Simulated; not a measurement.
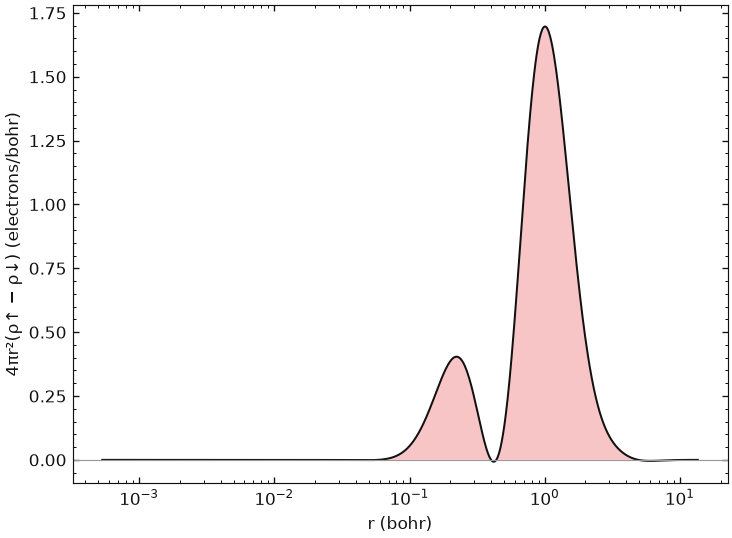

The neutral plutonium atom; electrons: [Rn] 5f6 7s2 (5f: 4 up, 2 down). All numbers are computed, not measured: scalar-relativistic Kohn-Sham, PBE, spin-polarised, spherical densities, finite nucleus (the in-house radial solver).

```
Z 94
configuration [Rn] 5f4 5f2 7s2
relativity scalar-relativistic
functional pbe,pbe
spin polarised
nucleus finite rms 5.8948 fm
c 137.035999084
```

The plot shows the radial spin density.

### Describe it and give its main numbers.

The curve integrates to 2 unpaired electrons, held by 5f (+2). Its largest value, 1.70 electrons/bohr, lies near r = 1.0 bohr. Regions of the opposite sign hold 0.012 electrons in all, from the polarisation of filled shells.

The run behind this took 0.37 s of wall time on one thread (processor not recorded).
